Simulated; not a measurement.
# Amorphous 88TeO₂–12Bi₂O₃ (mol %): distribution of bond angles

Amorphous 88TeO₂–12Bi₂O₃ (mol %) at 5.74 g/cm³. 107 atoms were held at 1800 K for 1 ps with the machine-learned potential MACE-MP-0b2 and cooled to 300 K within 6.6 ps, which gives the atoms little time to settle. After that cell and atoms were relaxed with r²SCAN, which took the density from 6.03 to 5.74 g/cm³.

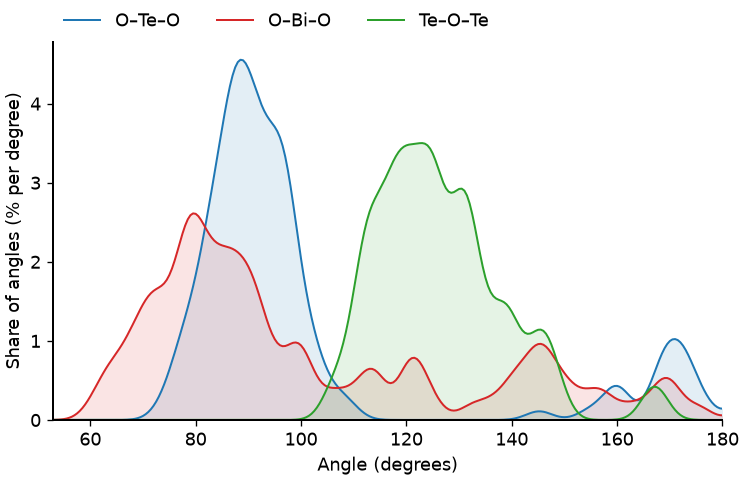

The O–Te–O angles average 100.7° with a standard deviation of 27.2°; 20 of the 29 Te atoms have four neighbours and 9 three, counted to 2.5 Å. The O–Bi–O angles average 100.9° with a standard deviation of 30.4°; 2 of the 8 Bi atoms have four neighbours, 2 five, 2 six and 2 seven, counted to 2.9 Å. The Te–O–Te angles average 126.5° with a standard deviation of 12.2°. The curves are smoothed by 2.5°.

Unless a measurement is named, the values are calculated.

Measured cost: 31 min on 4 threads of Arm Neoverse V1, shared host (cell relaxation, r2SCAN, Bi8Te29O70, 107 atoms, k-mesh 1×1×1, cutoff 500 eV).
